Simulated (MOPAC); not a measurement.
# CH8N2Si (SMILES CN[SiH2]N): a chain of runs

Wanted: a geometry optimisation (singlet CH8N2Si, PM6-DH2), then vibrational wavenumbers (singlet CH8N2Si, PM6-DH2), then energy and one-electron properties (singlet CH8N2Si, PM6-DH2), then the energy (triplet CH8N2Si, PM6-DH2), then a structure relaxation (triplet CH8N2Si, PM6-DH2) of CH8N2Si. 

The calculation is run with MOPAC 23.2.5.

6 further runs of the same task are left out: 3 that didn't finish, 3 set aside as unsound or not needed.

## (1) The structure to begin with

The species is CH8N2Si (12 atoms), meant as a singlet with charge 0. As SMILES, `CN[SiH2]N`. All atoms were displaced at random from a relaxed shape. The run starts from this shape.

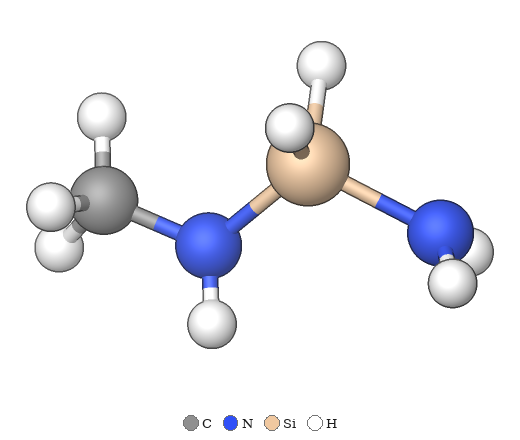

Viewed from a chosen angle; carbon grey, nitrogen blue, silicon light orange, hydrogen white.

## (2) A geometry optimisation at PM6-DH2 (run 1)

ch8n2si.mop

```
CYCLES=300 GNORM=0.1 EF PM6-DH2 AUX(PRECISION=6) T=10M THREADS=1
optimise of CH8N2Si

C     0.000000  0    0.000000  0    0.000000  0   0   0   0
N     1.389224  1    0.000000  0    0.000000  0   1   0   0
Si    1.731964  1  117.632100  1    0.000000  0   2   1   0
N     1.799119  1  110.155160  1 -173.818720  1   3   2   1
H     1.154452  1  108.883170  1  158.543920  1   1   2   3
H     1.062425  1  102.114160  1  122.946970  1   1   5   2
H     1.047130  1  108.858190  1 -110.849050  1   1   6   5
H     0.968149  1  116.805960  1   59.829240  1   2   1   7
H     1.420242  1  119.221370  1  -82.588170  1   3   2   8
H     1.508470  1  110.151950  1 -113.528020  1   3   9   4
H     1.015737  1  112.833340  1   42.428070  1   4   3   9
H     0.930828  1  120.486370  1 -145.352100  1   4  11   3
```

The run is started by

```bash
$ mopac ch8n2si.mop
```

ch8n2si.out:

```text
MOPAC v23.2.5
PM6-DH2 CALCULATION RESULTS

 *  PM6-DH2    - CORRECT DISPERSION AND HYDROGEN BOND TERMS USING PM6-DH2
 *  EF         - USE EF ROUTINE FOR MINIMUM SEARCH
 *  THREADS=1  - MULTI-THREADING NOT USED
 *  CYCLES=    - DO A MAXIMUM OF 300 STEPS
 *  GNORM      - EXIT WHEN GRADIENT NORM DROPS BELOW 0.100
 *  AUX        - OUTPUT AUXILIARY INFORMATION
CYCLES=300 GNORM=0.1 EF PM6-DH2 AUX(PRECISION=6) T=10M THREADS=1
 optimise of CH8N2Si

  ATOM    CHEMICAL      BOND LENGTH      BOND ANGLE     TWIST ANGLE
 NUMBER    SYMBOL       (ANGSTROMS)      (DEGREES)       (DEGREES)
   (I)                     NA:I           NB:NA:I       NC:NB:NA:I       NA    NB    NC
     1       C          0.00000000       0.0000000       0.0000000        0     0     0
     2       N          1.38922400  *    0.0000000       0.0000000        1     0     0
     3      Si          1.73196400  *  117.6321000  *    0.0000000        2     1     0
     4       N          1.79911900  *  110.1551600  * -173.8187200  *     3     2     1
     5       H          1.15445200  *  108.8831700  *  158.5439200  *     1     2     3
     6       H          1.06242500  *  102.1141600  *  122.9469700  *     1     5     2
     7       H          1.04713000  *  108.8581900  * -110.8490500  *     1     6     5
     8       H          0.96814900  *  116.8059600  *   59.8292400  *     2     1     7
     9       H          1.42024200  *  119.2213700  *  -82.5881700  *     3     2     8
    10       H          1.50847000  *  110.1519500  * -113.5280200  *     3     9     4
    11       H          1.01573700  *  112.8333400  *   42.4280700  *     4     3     9
    12       H          0.93082800  *  120.4863700  * -145.3521000  *     4    11     3

          CARTESIAN COORDINATES

    NO.       ATOM           X           Y           Z

     1         C          0.0000      0.0000      0.0000
     2         N          1.3892      0.0000      0.0000
     3        Si          2.1925      1.5344      0.0000
     4         N          3.9676      1.3049     -0.1819
     5         H         -0.3736     -1.0166     -0.3996
     6         H         -0.4624      0.6854     -0.6672
     7         H         -0.4383      0.1003      0.9457
     8         H          1.8258     -0.6971      0.5107
     9         H          1.9933      2.4213      1.0913
    10         H          1.7535      2.1873     -1.2871
    11         H          4.4430      1.1871      0.7080
    12         H          4.2619      0.8493     -0.9384

           Empirical Formula: C H8 N2 Si  =    12 atoms

      MOLECULAR POINT GROUP   :   C1

      RHF CALCULATION, NO. OF DOUBLY OCCUPIED LEVELS = 13

          Geometry optimization using EF

          *********************************************
          *                                           *
          *                 WARNING                   *
          *                                           *
          *********************************************

          Dispersion parameters missing for Silicon

          *********************************************
          *                                           *
          *              END OF WARNING               *
          *                                           *
          *********************************************

          DIAGONAL MATRIX USED AS START HESSIAN

 CYCLE:     1 TIME:   0.008 TIME LEFT: 10.00M  GRAD.:   152.459 HEAT: -11.43038
 CYCLE:     2 TIME:   0.000 TIME LEFT: 10.00M  GRAD.:    60.216 HEAT: -22.79215
 CYCLE:     3 TIME:   0.008 TIME LEFT: 10.00M  GRAD.:    40.586 HEAT: -26.04451
 CYCLE:     4 TIME:   0.000 TIME LEFT: 10.00M  GRAD.:    20.308 HEAT: -28.54692
 CYCLE:     5 TIME:   0.008 TIME LEFT: 10.00M  GRAD.:    19.830 HEAT: -29.75740
 CYCLE:     6 TIME:   0.000 TIME LEFT: 10.00M  GRAD.:    16.193 HEAT: -30.75990
 CYCLE:     7 TIME:   0.008 TIME LEFT: 10.00M  GRAD.:    11.836 HEAT: -31.43856
 CYCLE:     8 TIME:   0.000 TIME LEFT: 10.00M  GRAD.:    10.458 HEAT: -31.87466
 CYCLE:     9 TIME:   0.008 TIME LEFT: 10.00M  GRAD.:     8.124 HEAT: -32.15168
 CYCLE:    10 TIME:   0.000 TIME LEFT: 10.00M  GRAD.:     5.374 HEAT: -32.28256
 CYCLE:    11 TIME:   0.000 TIME LEFT: 10.00M  GRAD.:     4.591 HEAT: -32.36843
 CYCLE:    12 TIME:   0.008 TIME LEFT: 10.00M  GRAD.:     4.548 HEAT: -32.42654
 CYCLE:    13 TIME:   0.000 TIME LEFT: 10.00M  GRAD.:     3.747 HEAT: -32.47471
 CYCLE:    14 TIME:   0.008 TIME LEFT: 10.00M  GRAD.:     3.199 HEAT: -32.51127
 CYCLE:    15 TIME:   0.000 TIME LEFT: 10.00M  GRAD.:     3.312 HEAT: -32.53994
 CYCLE:    16 TIME:   0.008 TIME LEFT: 10.00M  GRAD.:     2.878 HEAT: -32.56547
 CYCLE:    17 TIME:   0.000 TIME LEFT: 10.00M  GRAD.:     2.421 HEAT: -32.58795
 CYCLE:    18 TIME:   0.008 TIME LEFT: 10.00M  GRAD.:     2.208 HEAT: -32.60310
 CYCLE:    19 TIME:   0.000 TIME LEFT: 10.00M  GRAD.:     3.768 HEAT: -32.64156
 CYCLE:    20 TIME:   0.000 TIME LEFT: 10.00M  GRAD.:     4.117 HEAT: -32.67097
 CYCLE:    21 TIME:   0.008 TIME LEFT: 10.00M  GRAD.:     5.526 HEAT: -32.68698
 CYCLE:    22 TIME:   0.000 TIME LEFT: 10.00M  GRAD.:     3.077 HEAT: -32.74734
 CYCLE:    23 TIME:   0.008 TIME LEFT: 10.00M  GRAD.:     1.923 HEAT: -32.78474
 CYCLE:    24 TIME:   0.000 TIME LEFT: 10.00M  GRAD.:     2.919 HEAT: -32.82268
 CYCLE:    25 TIME:   0.008 TIME LEFT: 10.00M  GRAD.:     3.751 HEAT: -32.88647
 CYCLE:    26 TIME:   0.000 TIME LEFT: 10.00M  GRAD.:     3.416 HEAT: -32.93738
 CYCLE:    27 TIME:   0.008 TIME LEFT: 10.00M  GRAD.:     2.886 HEAT: -32.96493
 CYCLE:    28 TIME:   0.000 TIME LEFT: 10.00M  GRAD.:     3.992 HEAT: -33.06928
 CYCLE:    29 TIME:   0.000 TIME LEFT: 10.00M  GRAD.:     3.713 HEAT: -33.12852
 CYCLE:    30 TIME:   0.008 TIME LEFT: 10.00M  GRAD.:     7.528 HEAT: -33.16995
 CYCLE:    31 TIME:   0.000 TIME LEFT: 10.00M  GRAD.:     5.733 HEAT: -33.21194
 CYCLE:    32 TIME:   0.008 TIME LEFT: 10.00M  GRAD.:     3.866 HEAT: -33.24024
 CYCLE:    33 TIME:   0.000 TIME LEFT: 10.00M  GRAD.:     5.094 HEAT: -33.27415
 CYCLE:    34 TIME:   0.008 TIME LEFT: 10.00M  GRAD.:     7.486 HEAT: -33.32190
 CYCLE:    35 TIME:   0.000 TIME LEFT: 10.00M  GRAD.:    14.906 HEAT: -33.51756
 CYCLE:    36 TIME:   0.008 TIME LEFT: 10.00M  GRAD.:    10.578 HEAT: -33.91274
 CYCLE:    37 TIME:   0.008 TIME LEFT: 10.00M  GRAD.:    11.543 HEAT: -33.96481
 CYCLE:    38 TIME:   0.008 TIME LEFT: 10.00M  GRAD.:     4.985 HEAT: -34.04727
 CYCLE:    39 TIME:   0.000 TIME LEFT: 10.00M  GRAD.:     2.972 HEAT: -34.11111
 CYCLE:    40 TIME:   0.008 TIME LEFT: 10.00M  GRAD.:     2.316 HEAT: -34.15731
 CYCLE:    41 TIME:   0.000 TIME LEFT: 10.00M  GRAD.:     2.434 HEAT: -34.27518
 CYCLE:    42 TIME:   0.000 TIME LEFT: 10.00M  GRAD.:     1.476 HEAT: -34.37692
 CYCLE:    43 TIME:   0.008 TIME LEFT: 10.00M  GRAD.:     1.887 HEAT: -34.53472
 CYCLE:    44 TIME:   0.000 TIME LEFT: 10.00M  GRAD.:     3.088 HEAT: -34.56786
 CYCLE:    45 TIME:   0.008 TIME LEFT: 10.00M  GRAD.:     4.369 HEAT: -34.59524
 CYCLE:    46 TIME:   0.008 TIME LEFT: 10.00M  GRAD.:     2.507 HEAT: -34.68802
 CYCLE:    47 TIME:   0.008 TIME LEFT: 10.00M  GRAD.:     2.296 HEAT: -34.69536
 CYCLE:    48 TIME:   0.000 TIME LEFT: 10.00M  GRAD.:     1.019 HEAT: -34.71197
 CYCLE:    49 TIME:   0.008 TIME LEFT: 10.00M  GRAD.:     0.819 HEAT: -34.71802
 CYCLE:    50 TIME:   0.000 TIME LEFT: 10.00M  GRAD.:     0.819 HEAT: -34.72356
 CYCLE:    51 TIME:   0.000 TIME LEFT: 10.00M  GRAD.:     0.469 HEAT: -34.72688
 CYCLE:    52 TIME:   0.008 TIME LEFT: 10.00M  GRAD.:     0.352 HEAT: -34.72783
 CYCLE:    53 TIME:   0.000 TIME LEFT: 10.00M  GRAD.:     0.240 HEAT: -34.72830
 CYCLE:    54 TIME:   0.008 TIME LEFT: 10.00M  GRAD.:     0.140 HEAT: -34.72870
 CYCLE:    55 TIME:   0.000 TIME LEFT: 10.00M  GRAD.:     0.088 HEAT: -34.72957

     GRADIENT =  0.08830 IS LESS THAN CUTOFF =  0.10000

 -------------------------------------------------------------------------------
 CYCLES=300 GNORM=0.1 EF PM6-DH2 AUX(PRECISION=6) T=10M THREADS=1
 optimise of CH8N2Si

     GEOMETRY OPTIMISED USING EIGENVECTOR FOLLOWING (EF).
     SCF FIELD WAS ACHIEVED

                              PM6-DH2 CALCULATION

          FINAL HEAT OF FORMATION =        -34.72957 KCAL/MOL =    -145.30853 KJ/MOL

          COSMO AREA              =        122.56 SQUARE ANGSTROMS
          COSMO VOLUME            =        109.63 CUBIC ANGSTROMS

          GRADIENT NORM           =          0.08830          =       0.02549 PER ATOM
          IONIZATION POTENTIAL    =          9.137463 EV
          HOMO LUMO ENERGIES (EV) =         -9.137  1.063
          NO. OF FILLED LEVELS    =         13
          MOLECULAR WEIGHT        =         76.1731         POINT GROUP:  C1

          MOLECULAR DIMENSIONS (Angstroms)

            Atom       Atom       Distance
            H    11    H     7     5.47913
            H     5    H     9     3.66378
            H     8    H    10     3.16384

          SCF CALCULATIONS        =         61

          WALL-CLOCK TIME         =      0.227 SECONDS
          COMPUTATION TIME        =      0.222 SECONDS

  ATOM    CHEMICAL      BOND LENGTH      BOND ANGLE     TWIST ANGLE
 NUMBER    SYMBOL       (ANGSTROMS)      (DEGREES)       (DEGREES)
   (I)                     NA:I           NB:NA:I       NC:NB:NA:I       NA    NB    NC
     1       C          0.00000000       0.0000000       0.0000000        0     0     0
     2       N          1.47994621  *    0.0000000       0.0000000        1     0     0
     3      Si          1.71903161  *  126.2172935  *    0.0000000        2     1     0
     4       N          1.71713527  *  121.1547402  *  -72.2748820  *     3     2     1
     5       H          1.10401538  *  111.6345439  *  108.5053404  *     1     2     3
     6       H          1.10523891  *  107.6142504  *  122.5448745  *     1     5     2
     7       H          1.10467051  *  106.9967658  * -116.1394072  *     1     6     5
     8       H          1.02056117  *  111.1723226  *   58.0845926  *     2     1     7
     9       H          1.46198131  *  103.2084714  *  -21.1715422  *     3     2     8
    10       H          1.46040398  *  113.7906640  * -114.9817573  *     3     9     4
    11       H          1.00861781  *  125.3202570  *   38.6276385  *     4     3     9
    12       H          1.00889888  *  109.2001342  * -172.1233678  *     4    11     3

                             CARTESIAN COORDINATES

   1    C        0.000000000     0.000000000     0.000000000
   2    N        1.479946212     0.000000000     0.000000000
   3   Si        2.495634674     1.386883785     0.000000000
   4    N        2.659581523     2.367934499    -1.399719418
   5    H       -0.407033969    -0.325722178    -0.973179518
   6    H       -0.403468751     1.007076038     0.211101570
   7    H       -0.391279896    -0.675066222     0.781973518
   8    H        1.848546532    -0.940243805    -0.147039066
   9    H        3.818691798     0.831997713     0.281088307
  10    H        2.005451905     2.294136939     1.034114288
  11    H        3.234047628     2.150976925    -2.199861898
  12    H        2.099567499     3.181836942    -1.604228746

           Empirical Formula: C H8 N2 Si  =    12 atoms

      MOLECULAR POINT GROUP   :   C1

                  EIGENVALUES
 -30.44486 -30.24742 -23.55822 -18.13347 -16.66437 -16.10038 -14.70585 -14.35971
 -12.77711 -11.90905 -10.55351 -10.25248  -9.13746   1.06312   1.38004   1.71804
   1.75786   2.13939   3.04381   3.59906   5.05616   5.29773   5.42127   5.46633
   5.65266   6.23064   6.49823   6.93974   7.15527

              NET ATOMIC CHARGES AND DIPOLE CONTRIBUTIONS

  ATOM NO.   TYPE          CHARGE      No. of ELECS.   s-Pop       p-Pop       d-Pop
    1          C          -0.285546        4.2855     1.08143     3.20411
    2          N          -0.467798        5.4678     1.49396     3.97384
    3         Si           0.179702        3.8203     1.10942     1.61766     1.09322
    4          N          -0.587428        5.5874     1.48063     4.10680
    5          H           0.131548        0.8685     0.86845
    6          H           0.152139        0.8479     0.84786
    7          H           0.137936        0.8621     0.86206
    8          H           0.241157        0.7588     0.75884
    9          H           0.012128        0.9879     0.98787
   10          H           0.010393        0.9896     0.98961
   11          H           0.237138        0.7629     0.76286
   12          H           0.238631        0.7614     0.76137
 DIPOLE           X         Y         Z       TOTAL
 POINT-CHG.    -0.933    -0.230    -0.440     1.057
 HYBRID        -0.660    -0.337    -1.524     1.694
 SUM           -1.593    -0.567    -1.964     2.591

          ATOMIC ORBITAL ELECTRON POPULATIONS

     Atom    s        px        py        pz      x^2-y^2     xz        z^2       yz        xy
    1  C   1.08143   0.89611   1.16522   1.14279
    2  N   1.49396   1.08334   1.22076   1.66974
    3 Si   1.10942   0.58804   0.52135   0.50827   0.14690   0.14279   0.19675   0.35610   0.25068
    4  N   1.48063   1.44199   1.35101   1.31379
    5  H   0.86845
    6  H   0.84786
    7  H   0.86206
    8  H   0.75884
    9  H   0.98787
   10  H   0.98961
   11  H   0.76286
   12  H   0.76137

 *                    *
 * JOB ENDED NORMALLY *
 *                    *

 TOTAL JOB TIME:             0.23 SECONDS

 == MOPAC DONE ==
```

Wall time 0.24 s (1 thread of Arm Neoverse N1, shared host).

The path in brief:

```csv
step,energy from the first frame kept (eV)
0,0.0000
3,-0.7422
6,-0.8676
9,-0.9042
12,-0.9126
15,-0.9165
18,-0.9198
21,-0.9244
24,-0.9304
27,-0.9384
30,-0.9445
33,-0.9493
36,-0.9772
39,-0.9855
42,-1.0019
45,-1.0085
48,-1.0098
51,-1.0103
54,-1.0103
```

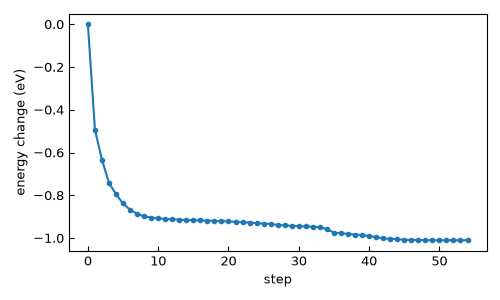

Energy along the run.

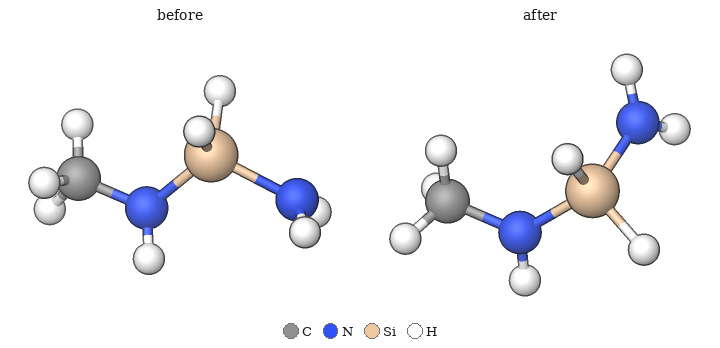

Before and after, at one scale.

After the run. Bond lengths: C1–N2 1.480 Å, N2–Si3 1.719 Å, Si3–N4 1.717 Å, C1–H5 1.104 Å, C1–H6 1.105 Å, C1–H7 1.105 Å, N2–H8 1.021 Å, Si3–H9 1.462 Å, Si3–H10 1.460 Å, N4–H11 1.009 Å, N4–H12 1.009 Å. Some angles: C1–N2–Si3 126.2°, N2–Si3–N4 121.2°, C1–N2–H8 111.2°, Si3–N2–H8 122.0°, N2–C1–H5 111.6°, N2–C1–H6 111.4°, N2–C1–H7 110.7°, N2–Si3–H9 103.2°, N2–Si3–H10 107.6°, N4–Si3–H9 106.7°.

## (3) The harmonic vibrations at PM6-DH2 (run 2)

mol.mop

```
FORCE LET THERMO(250,350,50) PM6-DH2 THREADS=1 AUX(PRECISION=6)
frequencies of CH8N2Si
CN[SiH2]N
C      0.000000 +1     0.000000 +1     0.000000 +1
N      1.479946 +1     0.000000 +1     0.000000 +1
Si     2.495635 +1     1.386884 +1     0.000000 +1
N      2.659582 +1     2.367934 +1    -1.399719 +1
H     -0.407034 +1    -0.325722 +1    -0.973180 +1
H     -0.403469 +1     1.007076 +1     0.211102 +1
H     -0.391280 +1    -0.675066 +1     0.781974 +1
H      1.848547 +1    -0.940244 +1    -0.147039 +1
H      3.818692 +1     0.831998 +1     0.281088 +1
H      2.005452 +1     2.294137 +1     1.034114 +1
H      3.234048 +1     2.150977 +1    -2.199862 +1
H      2.099567 +1     3.181837 +1    -1.604229 +1
```

The run is started by

```bash
$ mopac mol.mop
```

mol.out, cut to the lines that bear on the results:

```text
MOPAC v23.2.5
PM6-DH2 CALCULATION RESULTS
[...]
           Empirical Formula: C H8 N2 Si  =    12 atoms
      MOLECULAR POINT GROUP   :   C1
[...]
          *                 WARNING                   *
          *                                           *
[...]
          *              END OF WARNING               *
          *                                           *
[...]
 DIPOLE           X         Y         Z       TOTAL
 POINT-CHG.    -0.933    -0.230    -0.440     1.057
 HYBRID        -0.660    -0.337    -1.524     1.694
 SUM           -1.593    -0.567    -1.964     2.591
          GRADIENT NORM =   0.23251
[...]
          ZERO POINT ENERGY      55.267 KCAL/MOL
[...]
 FREQUENCY            79.42         C  1 -- H  6         +18.3% (534.6%)     37.8%
[...]
 FREQUENCY           113.03         C  1 -- H  5         +32.2% (466.9%)      1.6%
[...]
 FREQUENCY          2756.72         C  1 -- H  6         +35.2% ( 57.1%)     96.2%
[...]
 FREQUENCY          2792.10         N  2 -- H  8         +97.0% ( 98.9%)    100.0%
[...]
 FREQUENCY          2803.86         N  4 -- H 12         +51.2% ( 73.2%)     98.1%
[...]
 FREQUENCY          2851.42         N  4 -- H 11         +51.4% ( 70.6%)     97.9%
[...]
           FORCE CONSTANT IN CARTESIAN COORDINATES (Millidynes/A)
    ATOM   CHEMICAL       X               Y               Z
   NUMBER   SYMBOL  FORCE CONSTANT  FORCE CONSTANT  FORCE CONSTANT
      1       C        7.472804        6.384735        5.918863
      2       N        8.563355        7.367523        1.256178
      3      Si        5.570945        7.304985        5.829927
      4       N        3.287729        5.025602        6.636238
      5       H        1.277582        0.833356        3.227398
      6       H        1.303946        3.420328        0.644434
      7       H        1.244190        1.834357        2.264834
      8       H        1.426275        3.827200        0.213080
      9       H        2.289195        0.680940        0.410908
     10       H        0.548204        1.263576        1.568643
[...]
 * JOB ENDED NORMALLY *
[...]
```

Wall time 0.34 s (1 thread of Arm Neoverse N1, shared host).

## (4) The charge distribution at PM6-DH2 (run 3)

run.mop

```
PM6-DH2 1SCF PL SUPER CHARGE=0 DISP AUX(PRECISION=6) THREADS=1
CH8N2Si charge 0

C      0.000000 +1     0.000000 +1     0.000000 +1
N      1.479946 +1     0.000000 +1     0.000000 +1
Si     2.495635 +1     1.386884 +1     0.000000 +1
N      2.659582 +1     2.367934 +1    -1.399719 +1
H     -0.407034 +1    -0.325722 +1    -0.973180 +1
H     -0.403469 +1     1.007076 +1     0.211102 +1
H     -0.391280 +1    -0.675066 +1     0.781974 +1
H      1.848547 +1    -0.940244 +1    -0.147039 +1
H      3.818692 +1     0.831998 +1     0.281088 +1
H      2.005452 +1     2.294137 +1     1.034114 +1
H      3.234048 +1     2.150977 +1    -2.199862 +1
H      2.099567 +1     3.181837 +1    -1.604229 +1
```

The run is started by

```bash
$ mopac run.mop
```

run.out, cut to the lines that bear on the results:

```text
MOPAC v23.2.5
PM6-DH2 CALCULATION RESULTS
[...]
           Empirical Formula: C H8 N2 Si  =    12 atoms
      MOLECULAR POINT GROUP   :   C1
[...]
          *                 WARNING                   *
          *                                           *
[...]
          *              END OF WARNING               *
          *                                           *
[...]
     SCF FIELD WAS ACHIEVED
[...]
                              SUM =        -34.72958 KCAL/MOL = FINAL HEAT OF FORMATION
          TOTAL ENERGY            =       -664.95756 EV
          ELECTRONIC ENERGY       =      -2267.96074 EV
          CORE-CORE REPULSION     =       1603.00318 EV
          COSMO AREA              =        122.56 SQUARE ANGSTROMS
          COSMO VOLUME            =        109.63 CUBIC ANGSTROMS
          IONIZATION POTENTIAL    =          9.137464 EV
          HOMO LUMO ENERGIES (EV) =         -9.137  1.063
          NO. OF FILLED LEVELS    =         13
          MOLECULAR WEIGHT        =         76.1731         POINT GROUP:  C1
[...]
              NET ATOMIC CHARGES AND DIPOLE CONTRIBUTIONS
  ATOM NO.   TYPE          CHARGE      No. of ELECS.   s-Pop       p-Pop       d-Pop
    1          C          -0.285550        4.2855     1.08143     3.20412
    2          N          -0.467795        5.4678     1.49396     3.97384
    3         Si           0.179702        3.8203     1.10942     1.61764     1.09324
    4          N          -0.587426        5.5874     1.48063     4.10680
    5          H           0.131548        0.8685     0.86845
    6          H           0.152141        0.8479     0.84786
    7          H           0.137938        0.8621     0.86206
    8          H           0.241158        0.7588     0.75884
    9          H           0.012124        0.9879     0.98788
   10          H           0.010389        0.9896     0.98961
   11          H           0.237139        0.7629     0.76286
   12          H           0.238632        0.7614     0.76137
 DIPOLE           X         Y         Z       TOTAL
 POINT-CHG.    -0.933    -0.230    -0.440     1.057
 HYBRID        -0.660    -0.337    -1.524     1.694
 SUM           -1.593    -0.567    -1.964     2.591
[...]
 * JOB ENDED NORMALLY *
[...]
```

It took 0.04 s on 1 thread of Arm Neoverse N1, shared host.

Atomic charges (e):

```csv
atom,program's own
C1,-0.286
N2,-0.468
Si3,+0.180
N4,-0.587
H5,+0.132
H6,+0.152
H7,+0.138
H8,+0.241
H9,+0.012
H10,+0.010
H11,+0.237
H12,+0.239
```

(Continued in part 2 of 2.)
